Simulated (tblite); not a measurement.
## Saddle-point search of SiClF4 (charge −1)

SiClF4, charge −1, SMILES F[Si-](F)(F)(F)Cl, computed with GFN2-xTB saddle search (eigenvector following) and harmonic vibrations, gas phase (tblite 0.8.0).

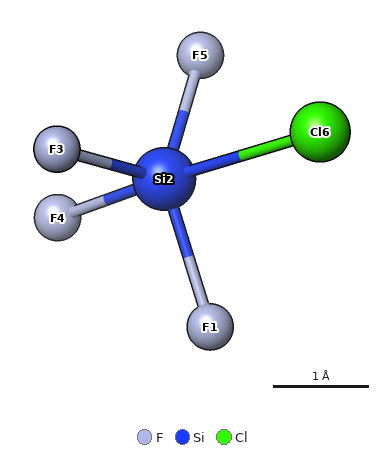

*The input geometry (ball-and-stick view, seen at a tilt; atoms are numbered from 1 in the order of the input).*

Bond lengths as drawn: Cl–Si 2.17 Å and F–Si 1.62 to 1.65 Å.

**Results in brief**

- outcome: converged
- total energy: −700.0432 eV
- point group: Cs
- hardware: 1 CPU thread, shared host
- wall time: 0.7 s
- peak memory: 0.19 GiB

**Input**
```
{"job": {"xc": "GFN2-xTB", "basis": "xTB", "kind": "saddle"}, "charge": -1, "multiplicity": 1}
F     -0.428883    -1.584762    -0.056060
Si    -0.016981    -0.012698     0.083534
F      1.579536     0.220120    -0.019247
F      0.041371    -0.214641     1.716477
F     -0.847584     1.368346     0.324528
Cl    -0.327460     0.223634    -2.049231
```

The first line tells a small driver script what to run in tblite; the rest is the geometry in Å.

Launched with:
```bash
OMP_NUM_THREADS=1 python <driver script> task.json out
```

**Log**
```
step      E/eV     max force
  0    -700.04524   0.0469
  1    -700.04274   0.0912
  2    -700.04397   0.0228
  3    -700.04310   0.0476
  4    -700.04350   0.0100
  5    -700.04321   0.0154
  6    -700.04323   0.0000
lowest wavenumbers (cm-1): -48.7 144.9 238.3 267.8 280.7 320.6
```

**Trajectory as extended XYZ (Å, eV, eV/Å), 7 frames, from step=0 to step=6**
```
6
Properties=species:S:1:pos:R:3:forces:R:3 step=0 energy=-700.04524
F    -0.4289   -1.5848   -0.0561   -0.0090   0.0400   0.0050
Si   -0.0170   -0.0127    0.0835    0.0350  -0.0310   0.0040
F     1.5795    0.2201   -0.0192   -0.0150   0.0040  -0.0190
F     0.0414   -0.2146    1.7165   -0.0090  -0.0020   0.0010
F    -0.8476    1.3683    0.3245   -0.0150  -0.0020   0.0160
Cl   -0.3275    0.2236   -2.0492    0.0130  -0.0080  -0.0070
6
Properties=species:S:1:pos:R:3:forces:R:3 step=1 energy=-700.04274
F    -0.3421   -1.6144   -0.0727    0.0120   0.0840   0.0180
Si   -0.0270   -0.0149    0.0830   -0.0260  -0.0020   0.0190
F     1.5656    0.2231   -0.0088    0.0090  -0.0010  -0.0060
F    -0.0364   -0.2290    1.7162   -0.0240   0.0080  -0.0580
F    -0.7665    1.4268    0.3216    0.0330  -0.0850  -0.0020
Cl   -0.3936    0.2084   -2.0392   -0.0050  -0.0030   0.0290
6
Properties=species:S:1:pos:R:3:forces:R:3 step=2 energy=-700.04397
F    -0.3941   -1.5942   -0.0625   -0.0110  -0.0130  -0.0020
Si   -0.0197   -0.0135    0.0835    0.0110  -0.0040  -0.0020
F     1.5748    0.2222   -0.0164   -0.0030   0.0010  -0.0040
F     0.0075   -0.2210    1.7159    0.0100  -0.0010   0.0140
F    -0.8141    1.3902    0.3244   -0.0160   0.0160   0.0030
Cl   -0.3544    0.2162   -2.0448    0.0090   0.0010  -0.0090
6
Properties=species:S:1:pos:R:3:forces:R:3 step=3 energy=-700.04310
F    -0.3434   -1.6119   -0.0718    0.0060   0.0450   0.0090
Si   -0.0260   -0.0145    0.0830   -0.0150  -0.0020   0.0080
F     1.5670    0.2217   -0.0101    0.0050   0.0000  -0.0010
F    -0.0362   -0.2279    1.7155   -0.0110   0.0030  -0.0310
F    -0.7690    1.4234    0.3220    0.0180  -0.0440  -0.0020
Cl   -0.3923    0.2092   -2.0387   -0.0030  -0.0020   0.0160
6
Properties=species:S:1:pos:R:3:forces:R:3 step=4 energy=-700.04350
F    -0.3740   -1.6008   -0.0661   -0.0060  -0.0070  -0.0010
Si   -0.0220   -0.0139    0.0833    0.0030   0.0000  -0.0010
F     1.5718    0.2223   -0.0140   -0.0010   0.0000  -0.0010
F    -0.0104   -0.2240    1.7155    0.0060   0.0000   0.0060
F    -0.7958    1.4031    0.3236   -0.0080   0.0060   0.0010
Cl   -0.3696    0.2131   -2.0422    0.0050   0.0010  -0.0040
6
Properties=species:S:1:pos:R:3:forces:R:3 step=5 energy=-700.04321
F    -0.3445   -1.6101   -0.0713    0.0020   0.0150   0.0030
Si   -0.0253   -0.0143    0.0829   -0.0050  -0.0020   0.0030
F     1.5680    0.2212   -0.0104    0.0020   0.0010   0.0000
F    -0.0361   -0.2274    1.7149   -0.0030   0.0010  -0.0110
F    -0.7703    1.4211    0.3220    0.0060  -0.0140  -0.0010
Cl   -0.3918    0.2095   -2.0382   -0.0010  -0.0010   0.0050
6
Properties=species:S:1:pos:R:3:forces:R:3 step=6 energy=-700.04323
F    -0.3448   -1.6094   -0.0711    0.0000   0.0000   0.0000
Si   -0.0250   -0.0143    0.0828    0.0000   0.0000   0.0000
F     1.5684    0.2215   -0.0103    0.0000   0.0000   0.0000
F    -0.0364   -0.2275    1.7145    0.0000   0.0000   0.0000
F    -0.7701    1.4204    0.3220    0.0000   0.0000   0.0000
Cl   -0.3921    0.2094   -2.0378    0.0000   0.0000   0.0000
```

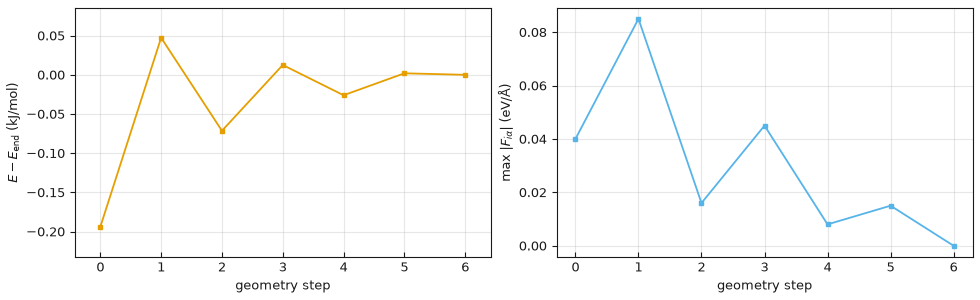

*Progress of the saddle-point search, step by step (steps are counted from 0).*

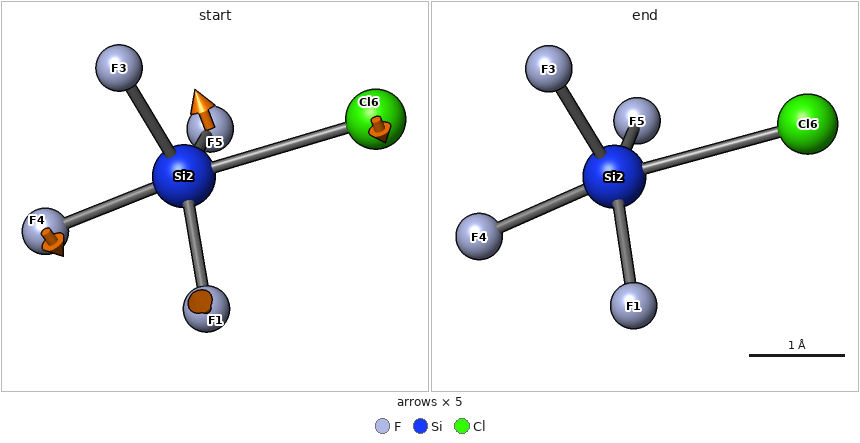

*Before (left) and after (right) the saddle-point search, at one scale (ball-and-stick view, seen at a tilt). The orange arrows give the displacements, magnified 5 times.*

The energy rises by 0.19 kJ/mol in 6 geometry steps. Largest force component: 0.04 eV/Å at the start, under 0.0001 eV/Å at the end. The atom that moves furthest after the best rigid fit is F5 (0.093 Å). Largest moves by element: F 0.093 Å, Cl 0.067 Å, Si 0.008 Å. Among the contacts that change: Si2–Cl6 2.168 → 2.164 Å. Among the angles that change: F1–Si2–F5 134.5° → 141.4°, F4–Si2–Cl6 173.8° → 169.7°, F1–Si2–F3 112.5° → 109.3°. (Atoms are counted from 1 in the order of the input.)

Hardware: one thread of Arm Neoverse V1. The machine was shared with other jobs.
